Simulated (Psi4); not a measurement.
# wB97M-V/6-31G(d) (spherical functions) run of GaBH3ClO (SMILES O[B](Cl)[GaH2])

Aim: the vertical ionisation energy of GaBH3ClO at wB97M-V/6-31G* (spherical functions), from 2 runs. 

Program for the calculation: Psi4 1.11.

### Step 1. The molecule

GaBH3ClO has 7 atoms, charge 0, and is taken as a singlet. SMILES: `O[B](Cl)[GaH2]`. Geometry: relaxed at PBE0-D4/def2-TZVP. This is one conformer, not always the lowest.

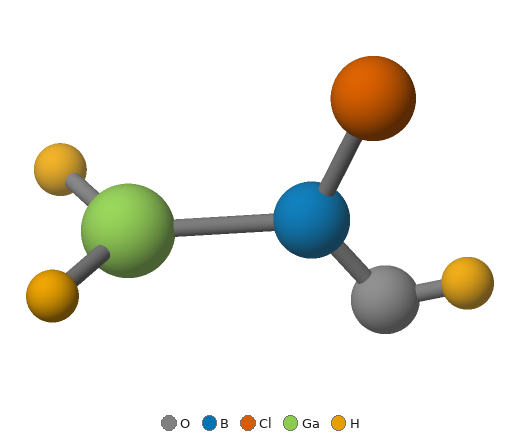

The structure, seen from a chosen angle (oxygen grey, boron blue, chlorine orange, gallium green, hydrogen amber).

### Step 2. A single-point energy at wB97M-V/6-31G(d) (spherical functions)

The input, calc.in:

```
memory 2200 MB

molecule geom {
  O     -0.845500    -1.229100     0.927100
  B     -0.031900    -0.664900     0.017900
  Cl     0.899000    -1.736200    -1.070500
  Ga     0.202400     1.406200    -0.190800
  H     -0.850900    -2.194300     0.905900
  H     -0.691300     2.232500    -1.186100
  H      1.318000     2.185900     0.596500
  symmetry c1
}

set puream true
set e_convergence 1e-09
set d_convergence 1e-08
set scf_type pk
set dft_radial_points 99
set dft_spherical_points 590

result = energy("wb97m-v/6-31G*")
```

Launch:

```sh
$ psi4 -n 1 calc.in calc.out
```

calc.out:

```text
[...]
  Running in c1 symmetry.
[...]
  Nuclear repulsion =  275.852652829301860
[...]
  Multiplicity = 1
[...]
  Nalpha       = 32
  Nbeta        = 32
[...]
    Number of basis functions: 84
[...]
   @RKS iter   1: -2484.58435812022435   -2.10927e+00   3.47972e-02 DIIS/ADIIS
[...]
   @RKS iter  14: -2486.52972585990847   -8.64020e-12   6.38596e-09 DIIS
[...]
    Orbital Energies [Eh]
    ---------------------
    Doubly Occupied:
       1A   -373.143156     2A   -101.862037     3A    -46.231971
       4A    -40.876624     5A    -40.872730     6A    -40.872524
       7A    -19.395364     8A     -9.643276     9A     -7.345708
      10A     -7.341204    11A     -7.340295    12A     -6.977474
      13A     -5.696045    14A     -3.950501    15A     -3.939264
      16A     -3.938352    17A     -1.185750    18A     -0.956767
      19A     -0.955159    20A     -0.950567    21A     -0.949276
      22A     -0.945565    23A     -0.943772    24A     -0.700210
      25A     -0.582415    26A     -0.563138    27A     -0.507658
      28A     -0.499354    29A     -0.429405    30A     -0.429310
      31A     -0.390956    32A     -0.356160
[...]
  @RKS Final Energy: -2486.52972585990847
   => Energetics <=
    Nuclear Repulsion Energy =            275.8526528293018600
    One-Electron Energy =               -4006.6606873623968568
    Two-Electron Energy =                1335.3001437442746919
    DFT Exchange-Correlation Energy =     -91.2861800071492979
    Empirical Dispersion Energy =           0.0000000000000000
    VV10 Nonlocal Energy =                  0.2643449360608737
    Total Energy =                      -2486.5297258599084671
[...]
 Multipole Moments:
 ------------------------------------------------------------------------------------
     Multipole            Electronic (a.u.)      Nuclear  (a.u.)        Total (a.u.)
 ------------------------------------------------------------------------------------
 L = 1.  Multiply by 2.5417464519 to convert [e a0] to [Debye]
 Dipole X            :          0.7386409           -1.0240106           -0.2853697
 Dipole Y            :          3.9430293           -4.4198564           -0.4768271
 Dipole Z            :         -0.7290214            1.0399872            0.3109658
 Magnitude           :                                                    0.6367886
[...]
```

Wall time 2.3 min (1 thread of AMD EPYC 7R43 (Zen 3), shared host); peak memory 1.2 GiB.

### Step 3. The doublet cation at the same level

The input, bclgah3o.xyz:

```xyz
7
BClGaH3O
O     -0.845500    -1.229100     0.927100
B     -0.031900    -0.664900     0.017900
Cl     0.899000    -1.736200    -1.070500
Ga     0.202400     1.406200    -0.190800
H     -0.850900    -2.194300     0.905900
H     -0.691300     2.232500    -1.186100
H      1.318000     2.185900     0.596500
```

The input, bclgah3o_ase.py:

```python
import numpy as np
from ase.calculators.psi4 import Psi4
from ase.io import read

atoms = read('bclgah3o.xyz')
calc = Psi4(atoms=atoms, method='wb97m-v', basis='6-31G*', memory='2200MB', num_threads=1, charge=1, multiplicity=2, label='bclgah3o', reference='uks')
calc.psi4.set_options({'puream': True, 'e_convergence': 1e-09, 'd_convergence': 1e-08, 'scf_type': 'pk', 'dft_radial_points': 99, 'dft_spherical_points': 590, 'maxiter': 100})
atoms.calc = calc

print(f'energy: {atoms.get_potential_energy():.6f} eV')
```

Launch:

```sh
$ python bclgah3o_ase.py
```

bclgah3o.dat:

```text
[...]
  Running in c1 symmetry.
[...]
  Nuclear repulsion =  275.852652829301860
[...]
  Multiplicity = 2
[...]
  Nalpha       = 32
  Nbeta        = 31
[...]
    Number of basis functions: 84
[...]
   @UKS iter   1: -2484.13771410097615   -1.66263e+00   3.48720e-02 ADIIS/DIIS
[...]
   @UKS iter  20: -2486.16544204076536    1.81899e-12   6.90286e-09 DIIS
[...]
   @S^2 Observed:                7.546228784E-01
[...]
    Orbital Energies [Eh]
    ---------------------
    Alpha Occupied:
       1A   -373.400023     2A   -102.099554     3A    -46.487757
       4A    -41.131731     5A    -41.130191     6A    -41.127921
       7A    -19.614413     8A     -9.878477     9A     -7.584173
      10A     -7.575735    11A     -7.574762    12A     -7.247339
      13A     -5.952159    14A     -4.203802    15A     -4.200240
      16A     -4.192357    17A     -1.401719    18A     -1.212152
      19A     -1.208943    20A     -1.203799    21A     -1.201771
      22A     -1.201582    23A     -1.183552    24A     -0.926710
      25A     -0.821706    26A     -0.791358    27A     -0.725428
      28A     -0.724167    29A     -0.649895    30A     -0.643089
      31A     -0.617067    32A     -0.614819
[...]
  @UKS Final Energy: -2486.16544204076536
   => Energetics <=
    Nuclear Repulsion Energy =            275.8526528293018600
    One-Electron Energy =               -3991.2839026010215093
    Two-Electron Energy =                1320.1178264478762685
    DFT Exchange-Correlation Energy =     -91.1138389430390561
    Empirical Dispersion Energy =           0.0000000000000000
    VV10 Nonlocal Energy =                  0.2618202261166478
    Total Energy =                      -2486.1654420407658108
  UHF NO Occupations:
  HONO-2 :   30  A 1.9993818
  HONO-1 :   31  A 1.9989933
[...]
 Multipole Moments:
 ------------------------------------------------------------------------------------
     Multipole            Electronic (a.u.)      Nuclear  (a.u.)        Total (a.u.)
 ------------------------------------------------------------------------------------
 L = 1.  Multiply by 2.5417464519 to convert [e a0] to [Debye]
 Dipole X            :          0.7835688           -1.0240106           -0.2404418
 Dipole Y            :          4.1847580           -4.4198564           -0.2350984
 Dipole Z            :         -0.7731199            1.0399872            0.2668673
 Magnitude           :                                                    0.4293037
[...]
```

The script printed:

```text
energy: -67652.007564 eV
```

It took 3.5 min on 1 thread of AMD EPYC 7R43 (Zen 3), shared host; peak memory 1.3 GiB.

### Step 4. Outcome

Level: wB97M-V/6-31G* (spherical functions).

| quantity | value |
| --- | --- |
| singlet GaBH3ClO: total energy | -2486.52973 Eh |
| singlet GaBH3ClO: dipole moment | 1.62 D |
| singlet GaBH3ClO: HOMO energy | -9.69 eV |
| singlet GaBH3ClO: LUMO energy | -0.04 eV |
| singlet GaBH3ClO: HOMO–LUMO gap | 9.66 eV |
| doublet cation: total energy | -2486.16544 Eh |
| doublet cation: HOMO energy (highest over α and β) | -16.35 eV |
| doublet cation: LUMO energy (lowest over α and β) | -10.14 eV |
| doublet cation: ⟨S²⟩ | 0.755 |
| vertical ionisation energy (to the doublet cation) | 9.913 eV |

In words: The vertical ionisation energy comes to 9.91 eV (956 kJ/mol). The negative HOMO energy of the first species, 9.69 eV, lies 0.22 eV below that difference.
